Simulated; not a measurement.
# BaCS3 (built on the sites of a database entry of BaCO3): a soft mode frozen in

Wanted: the energy along a soft mode of BaCS3 (built on the sites of a database entry of BaCO3) and the structure at the end.

Main program and level: unnamed code; DFT PBEsol, scalar-relativistic, plane waves, PAW.

The structure was built from a prototype and need not be the compound's stable phase.

## Step 1: The starting structure

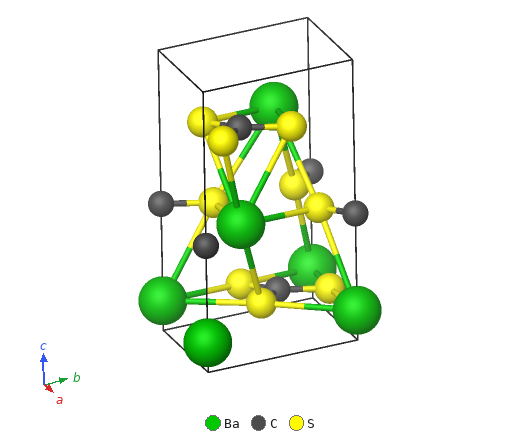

Start, viewed slightly off an axis; barium green, carbon dark grey, sulfur yellow. This picture shows the conventional cell, with its axes. Bonds to atoms that aren't drawn are left out. Some periodic images of atoms are drawn too.

## Step 2: Phonons on a q mesh

The cell comes from relaxations at this level that are not shown. Stability and thermal properties need the whole zone. Linear response on a 2×2×2 q mesh gives force constants as far as a supercell of that size would, and the tensors from the zone-centre run are typed in so that the long-range dipole term is interpolated apart.

input.yaml reads:

```yaml
crystal:
  lattice:
    - [3.2391003176, 1.8700954403, 3.0470884048]
    - [-3.2391003176, 1.8700954403, 3.0470884048]
    - [0.0, -3.7401908806, 3.0470884048]
  atoms:
    - { symbol: Ba, position: [0.1057154144, 0.1057154144, 0.1057154144] }
    - { symbol: C, position: [0.4513926755, 0.4513926755, 0.4513926755] }
    - { symbol: S, position: [0.1386536028, 0.5961196436, 0.5961196436] }
    - { symbol: S, position: [0.5961196436, 0.1386536028, 0.5961196436] }
    - { symbol: S, position: [0.5961196436, 0.5961196436, 0.1386536028] }
kpoints:
  mp_grid: { grid: [6, 6, 6] }
hamiltonian:
  xc: pbesol
scf:
  occupations: { method: fixed }
output:
  eigenvalues: true
phonons:
  method: dfpt
  qmesh: [2, 2, 2]
  temperatures: { t_max: 1000, t_step: 50 }
  qpath:
    path:
      - [[0.0, 0.0, 0.0], [0.5, 0.5, 0.5], [0.58222208, 0.41777792, 0.5]]
      - [[0.5, -0.41777792, 0.41777792], [0.5, 0.0, 0.0], [0.0, 0.0, 0.0], [0.45888896, -0.45888896, 0.0]]
      - [[0.54111104, 0.0, 0.45888896], [0.5, 0.0, 0.5], [0.0, 0.0, 0.0]]
    npoints: 10
  non_analytic_term:
    high_frequency_dielectric_tensor: [[7.0137, 0.0, 0.0], [0.0, 7.0137, 0.0], [0.0, 0.0, 4.5434]]
    born_effective_charges:
      - { species: Ba, tensor: [[3.0521, 0.0, 0.0], [0.0, 3.0521, 0.0], [0.0, 0.0, 2.6794]] }
      - { species: C, tensor: [[2.8407, 0.0, 0.0], [0.0, 2.8407, 0.0], [0.0, 0.0, -0.963]] }
      - { species: S, tensor: [[-2.3214, -0.6186, 0.1614], [-0.6186, -1.6071, 0.0932], [0.2456, 0.1418, -0.5721]] }
      - { species: S, tensor: [[-2.3214, 0.6186, -0.1614], [0.6186, -1.6071, 0.0932], [-0.2456, 0.1418, -0.5721]] }
      - { species: S, tensor: [[-1.25, 0.0, 0.0], [0.0, -2.6786, -0.1863], [0.0, -0.2836, -0.5721]] }
    source: "zone-centre run at this cell"
```

On the command line:

```
dft run input.yaml --threads 8 --pin off --max-ram 14336MiB --backend cpu --events-out ev --progress --plain --runs-dir out
```

Numbers of over 12 decimals in the logs are rounded to 6 here.

Log:

```text
Warning: phonons: the dynamical matrix that this run interpolates holds no multipole term above the dipole-dipole one, and a site of this crystal is no centre of inversion, so its interpolated transverse optical and acoustic branches and sound speeds can stay off near Gamma, and the density of states and the thermodynamics with them. What a run solves at a wave vector of phonons.qpoints, Gamma apart, where the deck admits one, is free of this, and under fd what a larger phonons.supercell samples
Engine: dft, aarch64-unknown-linux-gnu
Pseudopotentials: kind: paw
Pseudopotential: Ba, paw, valence charge 10, recommended cutoff 420 eV (normal), Ba.paw
Pseudopotential: C, paw, valence charge 4, recommended cutoff 420 eV (normal), C.paw
Pseudopotential: S, paw, valence charge 6, recommended cutoff 420 eV (normal), S.paw
Functional definition: PBEsol
  exchange = pbesol_x
  correlation = pbesol_c
Crystal: 5 atoms, lattice volume = 110.745 Å³
Basis set: ecut = 420 eV, 2165 PW (Γ), exchange–correlation on 72×72×72 points (8 copies of the dense FFT grid, shifted against one another)
Bands: 21, of which v1, the nominal top of the filled ones, is band 16 counted from 1 (15 counted from 0)
Symmetry: 6 space group operations
k-points: 32 of 216 (time reversal used)
Non-local potential: Ba, projectors of the file, l = 0: 3, l = 1: 2, l = 2: 2, l = 3: 2
Non-local potential: C, projectors of the file, l = 0: 2, l = 1: 2, l = 2: 1
Non-local potential: S, projectors of the file, l = 0: 2, l = 1: 2, l = 2: 2
PAW form: soft (Blöchl's): semilocal exchange-correlation on the pseudo side does not see the compensation charge
PAW frozen core: Ba, regenerated for the run's functional, and the local potential with it (the file was generated under x = pbe(κ = 0.804, μ = 0.219515), c = pbe(β = 0.066725))
PAW frozen core: C, regenerated for the run's functional, and the local potential with it (the file was generated under x = pbe(κ = 0.804, μ = 0.219515), c = pbe(β = 0.066725))
PAW frozen core: S, regenerated for the run's functional, and the local potential with it (the file was generated under x = pbe(κ = 0.804, μ = 0.219515), c = pbe(β = 0.066725))
PAW one-centre angular grid: Ba, 194 points (default); XC on 64 Gauss nodes
PAW one-centre angular grid: C, 110 points (default); XC on 64 Gauss nodes
PAW one-centre angular grid: S, 110 points (default); XC on 64 Gauss nodes
Initial density: superposition of atomic densities (neutral atoms: chi_scale 0, normalization atom), corrected by the library's trained network
Initial wavefunctions: pseudopotential atomic-orbital guess
Functional: x = pbesol(κ = 0.804, μ = 0.123457), c = pbesol(β = 0.046)
SCF iter   1: F=—  HF=-8767.755930 eV  |F-HF|=—  |Δ(HF+E_count)|=         —  Δρ=5.03e-3  dr2=3.91e-2  ethr=1.77e-3  ⟨swp⟩=4.8  Hψ=3172  notcnv=0  defer=88
preconditioner: auto → Resta (q_TF=auto, 2.218 Å⁻¹)  ε∞=4.1  [insulator: Δε(μ)=0.709 eV  Ē_g=11.006 eV  n_scr=20 (ndim 8)  ℏωp=19.3 eV  f_vac=0.000  ε∞_Penn≈4.1]
SCF iter   2: F=—  HF=-8767.745693 eV  |F-HF|=—  |Δ(HF+E_count)|=   1.02e-2  Δρ=2.19e-3  dr2=8.23e-3  ethr=1.22e-4  ⟨swp⟩=2.5  Hψ=1260  notcnv=0  defer=95
SCF iter   3: F=—  HF=-8767.744741 eV  |F-HF|=—  |Δ(HF+E_count)|=   9.52e-4  Δρ=8.98e-4  dr2=1.16e-3  ethr=2.57e-5  ⟨swp⟩=2.6  Hψ=1012  notcnv=0  defer=95
SCF iter   4: F=—  HF=-8767.744731 eV  |F-HF|=—  |Δ(HF+E_count)|=   9.92e-6  Δρ=2.82e-4  dr2=6.43e-5  ethr=3.61e-6  ⟨swp⟩=2.3  Hψ=1173  notcnv=0  defer=95
SCF iter   5: F=—  HF=-8767.744771 eV  |F-HF|=—  |Δ(HF+E_count)|=   3.96e-5  Δρ=6.18e-5  dr2=8.33e-6  ethr=2.01e-7  ⟨swp⟩=2.7  Hψ=1222  notcnv=0  defer=95
SCF iter   6: F=—  HF=-8767.744771 eV  |F-HF|=—  |Δ(HF+E_count)|=   1.44e-7  Δρ=1.24e-5  dr2=1.90e-7  ethr=2.60e-8  ⟨swp⟩=2.0  Hψ=920  notcnv=0  defer=37
SCF iter   7: F=—  HF=-8767.744773 eV  |F-HF|=—  |Δ(HF+E_count)|=   2.13e-6  Δρ=2.85e-6  dr2=1.17e-8  ethr=5.93e-10  ⟨swp⟩=2.0  Hψ=1061  notcnv=0  defer=34
SCF iter   8: F=—  HF=-8767.744773 eV  |F-HF|=—  |Δ(HF+E_count)|=   1.86e-9  Δρ=5.14e-7  dr2=3.43e-10  ethr=3.66e-11  ⟨swp⟩=2.1  Hψ=1037  notcnv=0  defer=34
SCF iter   9: F=—  HF=-8767.744773 eV  |F-HF|=—  |Δ(HF+E_count)|=  3.04e-10  Δρ=1.03e-7  dr2=1.38e-11  ethr=1.07e-12  ⟨swp⟩=2.4  Hψ=1154  notcnv=0  defer=34
SCF iter  10: F=-8767.744773 eV  HF=-8767.744773 eV  |F-HF|=5.46e-12  |Δ(HF+E_count)|=  1.27e-11  Δρ=1.64e-8  dr2=4.43e-13  ethr=1.00e-12  ⟨swp⟩=11.6  Hψ=4950  notcnv=0
SCF 1 converged in 10 iterations: F = -8767.744773 eV  dr2 = 4.43e-13
  greatest PAW one-centre occupation: 0.954 electrons in one spin orbital (limit 2), on the Ba atom at site 0 (counted from 0), in its partial waves of l = 0
NSCF: frozen V_eff on 32 k-points
NSCF: frozen V_eff on 112 k-points
DFPT response loops at q = (0, 0, 0) (fractional): preconditioner auto → Resta (q_TF=auto, 2.218 Å⁻¹)  ε∞=9.3 (no band partly filled); β = 1.00, the filter's whole step (`scf.mixing.beta` (0.50) is not read by the response loops at its default; to damp them type it under 1.00, their step now; it binds the ground state too); Broyden in place of MSR1
NSCF: frozen V_eff on 224 k-points
DFPT response loops at q = (0, 0, -0.5) (fractional): mixed as the last ones told, above
NSCF: frozen V_eff on 224 k-points
DFPT response loops at q = (0, -0.5, -0.5) (fractional): mixed as the last ones told, above
NSCF: frozen V_eff on 224 k-points
DFPT response loops at q = (-0.5, -0.5, -0.5) (fractional): mixed as the last ones told, above
SCF converged after 10 iterations
Free energy (F): -8767.744773 eV
Harris-Foulkes:  -8767.744773 eV  (|F-HF|=5.46e-12)
Internal energy: -8767.744773 eV  (E = F + TS)
E sigma→0 (E₀):  -8767.744773 eV
Fermi energy:    6.738064 eV
--- Per-component energies (eV) ---
  E_band       = -61.735709
  E_kinetic    = 577.976262
  E_local      = -795.970502  (includes V_loc(G=0)·N_el)
  E_nonlocal   = 171.375471
  E_hartree    = 250.027559
  E_xc         = -502.968505
  E_vxc        = -457.004404  (∫ρ·V_xc dr)
  E_paw        = -6987.925586  (= ΣΔE_a)
  E_vpaw       = -58.167665  (= ΣTr[D̂ρ^β])
  E_aug_tail   = 0.000009  (compensation charges beyond the density's cutoff)
  E_ewald      = -1480.617862
  E_core_change = 0.358382  (= ΣΔE_core)
  E_smearing   = -0.000000  (= −TS)
  E_closure    = 0.000000  (closes the sum)
  Σ components = -8767.744773   (vs F -8767.744773, Δ=0.00e0)
--- Band table (eV; the first three rows and the last of 32) ---
  k-point 0: bands = [... 12 lower, 4.3965, 5.7166, 5.7166, 5.9799, 8.1980, 9.1461, 9.1461, 9.2093, ... 1 higher]
  k-point 1: bands = [... 12 lower, 4.4656, 5.4588, 5.5089, 5.8011, 8.2092, 9.3047, 9.5209, 9.5866, ... 1 higher]
  k-point 2: bands = [... 12 lower, 4.3327, 5.2011, 5.2073, 5.4512, 8.3919, 9.7316, 10.3059, 10.5838, ... 1 higher]
  k-point 31: bands = [... 12 lower, 4.8288, 6.2056, 6.2056, 6.7381, 7.4291, 9.3914, 10.9079, 10.9079, ... 1 higher]
--- Phonons (Γ-DFPT): 6 representative perturbations + reference (Σ response iterations 18) ---
  ASR residual: 1.946e-5 → 0.000e0 eV/Å²; symmetrization residual: 1.301e-6 eV/Å²
  ASR residual per site (eV/Å²): 4.04e-6 3.29e-6 1.89e-5 1.89e-5 1.95e-5
  Γ frequencies (cm⁻¹): 0.00 0.00 0.00 54.47 107.61 107.61 123.20 123.20 129.47 300.90 300.90 489.26 524.55 906.23 906.23
--- Phonons (arbitrary-q DFPT): 4 irreducible q on the 2×2×2 mesh ---
  q = [0.0000, 0.0000, 0.0000] (star 1, of the zone-centre solve; hermiticity 8.57e-8, symmetrization 6.47e-10): -0.00 -0.00 -0.00 54.47 107.61 107.61 123.20 123.20 129.47 300.90 300.90 489.26 524.55 906.23 906.23
  q = [0.0000, 0.0000, -0.5000] (star 3, 12 solved perturbations in 948 linear systems a pass and spin channel, the states on 112 of 216 k-point pairs; hermiticity 6.76e-8, symmetrization 2.37e-14): 41.12 41.41 77.31 91.62 105.10 111.83 128.26 141.08 156.56 295.25 311.81 486.15 518.52 891.90 934.21
  q = [0.0000, -0.5000, -0.5000] (star 3, 9 solved perturbations in 876 linear systems a pass and spin channel, the states on 112 of 216 k-point pairs; hermiticity 5.25e-8, symmetrization 2.33e-12): 35.17 47.30 67.27 83.11 111.84 112.84 117.08 151.37 152.48 291.39 316.40 489.39 517.42 921.54 923.24
  q = [-0.5000, -0.5000, -0.5000] (star 1, 6 solved perturbations in 380 linear systems a pass and spin channel, the states on 112 of 216 k-point pairs; hermiticity 4.84e-8, symmetrization 5.61e-9): -54.93 -54.93 49.01 80.04 80.04 110.19 129.42 129.42 151.96 301.28 301.28 498.43 522.62 942.65 942.65
  sum rule: each row above includes the acoustic sum rule's correction from the zone centre's row sums; it moved no ω² by more than (0.42 cm⁻¹)²
  mesh force constants: q→R imaginary residual 0.00e0; ASR residual 1.946e-5 → 0.000e0 eV/Å²; symmetrization residual 4.263e-14 eV/Å²
  interpolated dispersion: 74 rows × 15 modes
  density of states and harmonic sums: on the 14×14×14 q-mesh, interpolated from the force constants of a 2×2×2 supercell (with the dipole–dipole term of supplied tensors)
  largest difference from the sums on the solved wave vectors: F 1.20e-1 eV, S 1.57e-4 and C_V 3.74e-5 eV/K
  zero-point energy: 0.267076 eV/cell   skipped modes (ω ≤ 0): 70, of them read as no rigid motion or as one in doubt: 67 (1.895e-1 modes/cell left out, lowest -54.93 cm⁻¹)   left out of the sums: 1.27e-2 of the cell's modes: C_V's classical limit lies that fraction below 3 k_B per atom; for a crystal, a wire or a layer, F and S can be off by more, and a phonons.interpolated_qmesh denser along its periods is the remedy for the sampling
```

Elapsed: 2.3 min, on 8 threads of Arm Neoverse N1, shared host; peak memory 1.1 GiB.

This step gave:

* gap on the k-mesh: 0.6910 eV
* volume per atom: 22.15 Å³
* sum-rule residual before enforcement: 1.95e-5 eV/Å²
* lowest frequency on the path: -54.93 cm⁻¹
* point group: 3m
* highest frequency on the path or at a solved wavevector: 942.6 cm⁻¹
* highest optical mode at the zone centre (no LO-TO term): 906.2 cm⁻¹
* lowest optical zone-centre mode: 54.47 cm⁻¹
* lowest mode on the q mesh (acoustic modes at Γ apart): -54.93 cm⁻¹

Frequencies (cm⁻¹) solved at each irreducible wavevector; negative means imaginary. Frequencies by wavevector, by row:

```
q in reciprocal lattice units  star  mode 1  mode 2  mode 3  mode 4  mode 13  mode 14  mode 15
                        0 0 0     1       0       0       0    54.5    524.5    906.2    906.2
                     0 0 -0.5     3    41.1    41.4    77.3    91.6    518.5    891.9    934.2
                  0 -0.5 -0.5     3    35.2    47.3    67.3    83.1    517.4    921.5    923.2
               -0.5 -0.5 -0.5     1   -54.9   -54.9      49      80    522.6    942.6    942.6
```

Interpolated from a 2×2×2 q mesh, with the LO-TO term (at Γ the limit along the path; where Γ stands inside the path, tables give the limit on arrival). The phonon branches at the labelled points (cm⁻¹):

```
     point  branch 1  branch 2  branch 3  branch 4  branch 12  branch 13  branch 14  branch 15
         Γ         0         0         0       108        492        528        906        906
         T       -55       -55        49        80        498        523        943        943
        H2       -51       -40        49        80        497        522        939        940
jump to H0       -51       -40        49        80        497        522        939        940
         L        41        41        77        92        486        518        892        934
         Γ         0         0         0        64        490        525        906        934
        S0        36        48        69        83        489        517        920        924
jump to S2        36        48        69        83        489        517        920        924
         F        35        47        67        83        489        517        922        923
         Γ         0         0         0        77        490        526        906        924
```

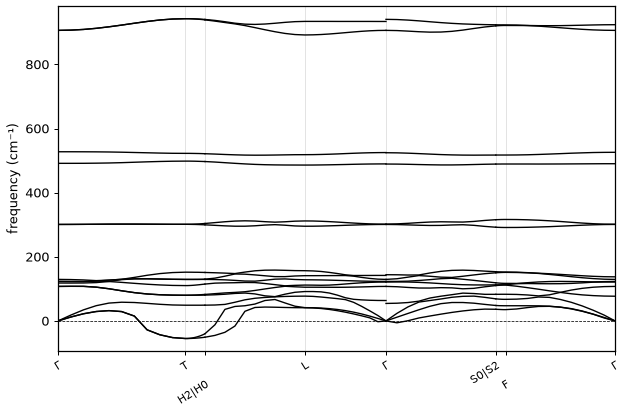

Phonon branches along the path.

Symmetry leaves 4 wavevectors to solve. The lowest mode among them, the acoustic zeros apart, lies at q = (-0.5, -0.5, -0.5) and is imaginary, 54.9i cm⁻¹, so the energy falls along it.

## Step 3: The mode frozen in, largest atomic shift 0 Å

The mode followed lies at q = (-0.5, -0.5, -0.5) with frequency 54.9i cm⁻¹ and is 2-fold degenerate, the softest among the wavevectors solved. At small amplitude the distorted cell has space group no. 1 by a symmetry search on the positions. The undistorted cell that holds it gives the zero of energy on the same k mesh.

System of this step: BaCS3 (built on the sites of a database entry of BaCO3). Symmetry: R3m, No. 160, trigonal system. Conventional cell: a = 6.478 Å, b = 6.478 Å, c = 9.141 Å, α = 90.00°, β = 90.00°, γ = 120.00°. Ba has 4 C at 3.16 to 3.74 Å and 12 S at 3.24 to 3.63 Å nearest. Nearest to C lie 6 S at 1.71 to 3.60 Å and 4 Ba at 3.16 to 3.74 Å. S has 2 C at 1.71 to 3.60 Å and 4 Ba at 3.24 to 3.63 Å nearest. Farther neighbours and most contacts between anions are not listed.

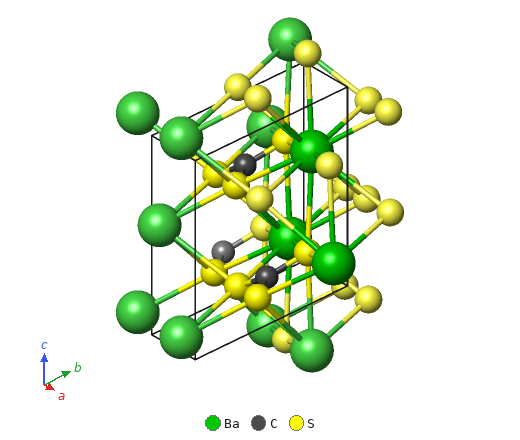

The cell of this step (barium green, carbon dark grey, sulfur yellow). Some periodic images of atoms are drawn too.

input.yaml reads:

```yaml
crystal:
  lattice:
    - [6.4782006351, 0.0, 0.0]
    - [3.2391003176, 5.6102863208, 0.0]
    - [0.0, 3.7401908806, 6.0941768097]
  atoms:
    - { symbol: Ba, position: [0.0528577072, 0.8942845856, 0.1585731216] }
    - { symbol: Ba, position: [0.5528577072, 0.8942845856, 0.6585731216] }
    - { symbol: C, position: [0.2256963377, 0.5486073245, 0.6770890132] }
    - { symbol: C, position: [0.7256963377, 0.5486073245, 0.1770890132] }
    - { symbol: S, position: [0.0693268014, 0.4038803564, 0.665446445] }
    - { symbol: S, position: [0.5693268014, 0.4038803564, 0.165446445] }
    - { symbol: S, position: [0.5267928422, 0.4038803564, 0.665446445] }
    - { symbol: S, position: [0.0267928422, 0.4038803564, 0.165446445] }
    - { symbol: S, position: [0.0693268014, 0.8613463972, 0.665446445] }
    - { symbol: S, position: [0.5693268014, 0.8613463972, 0.165446445] }
kpoints:
  mp_grid: { grid: [6, 6, 6] }
hamiltonian:
  xc: pbesol
scf:
  occupations: { method: gaussian, width: 0.02 }
output:
  forces: true
  stress: true
  eigenvalues: true
```

Log:

```text
[...]
Crystal: 10 atoms, lattice volume = 221.490 Å³
Basis set: ecut = 420 eV, 4323 PW (Γ), exchange–correlation on 90×90×96 points (8 copies of the dense FFT grid, shifted against one another)
Bands: 42, of which v1, the nominal top of the filled ones, is band 32 counted from 1 (31 counted from 0)
Symmetry: 12 space group operations
[...]
k-point 0: bands = [... 28 lower, 5.9798, 6.2054, 6.2054, 6.7379, 7.4291, 8.1979, 9.1461, 9.1461, ... 4 higher]
  k-point 1: bands = [... 28 lower, 5.9978, 5.9978, 6.0242, 6.6793, 7.5332, 7.9728, 9.2388, 9.3085, ... 4 higher]
  k-point 2: bands = [... 28 lower, 5.5905, 5.5905, 6.1494, 6.5259, 7.6503, 7.6807, 9.2910, 9.3903, ... 4 higher]
  k-point 31: bands = [... 28 lower, 5.1671, 5.1671, 5.7194, 5.7194, 8.3911, 8.3911, 10.8554, 10.8554, ... 4 higher]
[key lines of the parts left out:]
SCF converged after 7 iterations
Free energy (F): -17535.489845 eV
Fermi energy:    7.083520 eV
P = ⅓ Tr σ = -0.0020 GPa (-0.020 kbar)
```

It took 6.1 s on 8 threads; peak memory 0.85 GiB; 45 s of CPU time.

This step gave:

```
pressure                         : -0.001967 GPa
gap on the k-mesh                : 0.6912 eV
energy from the undistorted cell : 0 meV/atom
```

At this level the gap is 0.69 eV on the k-mesh of the self-consistent run, which can miss the band edges.

## Step 4: The mode frozen in, largest atomic shift 0.32 Å

The atoms are moved along the unstable eigenvector, the largest shift by 0.32 Å, with the cell fixed.

input.yaml reads:

```yaml
crystal:
  lattice:
    - [6.4782006351, 0.0, 0.0]
    - [3.2391003176, 5.6102863208, 0.0]
    - [0.0, 3.7401908806, 6.0941768097]
  atoms:
    - { symbol: Ba, position: [0.0308337361, 0.9062988393, 0.1585731216] }
    - { symbol: Ba, position: [0.5748816783, 0.882270332, 0.6585731216] }
    - { symbol: C, position: [0.2592323578, 0.5303131555, 0.6770890132] }
    - { symbol: C, position: [0.6921603176, 0.5669014936, 0.1770890132] }
    - { symbol: S, position: [0.0944492015, 0.4007737826, 0.6464584125] }
    - { symbol: S, position: [0.5442044013, 0.4069869302, 0.1844344775] }
    - { symbol: S, position: [0.5752333625, 0.3573804793, 0.7072250346] }
    - { symbol: S, position: [-0.0216476781, 0.4503802335, 0.1236678554] }
    - { symbol: S, position: [0.0933620508, 0.8577122604, 0.6426558879] }
    - { symbol: S, position: [0.5452915519, 0.8649805341, 0.1882370021] }
kpoints:
  mp_grid: { grid: [6, 6, 6] }
hamiltonian:
  xc: pbesol
scf:
  occupations: { method: gaussian, width: 0.02 }
output:
  forces: true
  stress: true
  eigenvalues: true
```

Log:

```text
[...]
Crystal: 10 atoms, lattice volume = 221.490 Å³
Basis set: ecut = 420 eV, 4323 PW (Γ), exchange–correlation on 90×90×96 points (8 copies of the dense FFT grid, shifted against one another)
Bands: 42, of which v1, the nominal top of the filled ones, is band 32 counted from 1 (31 counted from 0)
Symmetry: 1 space group operations
[...]
k-point 0: bands = [... 28 lower, 5.8781, 5.9002, 6.0807, 6.5218, 7.5184, 8.2596, 9.0910, 9.3208, ... 5 higher]
  k-point 1: bands = [... 28 lower, 5.7714, 5.8266, 6.0504, 6.4867, 7.6072, 8.0531, 9.1523, 9.2718, ... 5 higher]
  k-point 2: bands = [... 28 lower, 5.5125, 5.5995, 6.1141, 6.3912, 7.7185, 7.7798, 9.2293, 9.3112, ... 5 higher]
  k-point 111: bands = [... 28 lower, 5.1845, 5.1974, 5.3251, 6.1101, 7.9046, 8.5093, 9.9773, 10.0458, ... 5 higher]
[key lines of the parts left out:]
SCF converged after 8 iterations
Free energy (F): -17535.533544 eV
Fermi energy:    7.020101 eV
P = ⅓ Tr σ = -0.3180 GPa (-3.180 kbar)
```

Elapsed: 24 s, on 8 threads; peak memory 1.2 GiB.

Numbers from this step:

- pressure: -0.3180 GPa
- gap on the k-mesh: 0.9966 eV
- energy from the undistorted cell: -4.37 meV/atom

The energy, extrapolated to zero smearing, is -4.37 meV/atom against the undistorted cell.

The run ends at a pressure of -0.32 GPa, with forces up to 0.42 eV/Å.

(Continued in part 2 of 2.)

[Logs are printed without paths, hosts, clocks, repeated set-up lines and the standing remarks that a program may print on its own settings, such as how far it seeks lower states.]

[Hosts, paths, dates, database ids (printed as entryN), source tags and the programs' standing remarks are cut or masked in the printed files.]
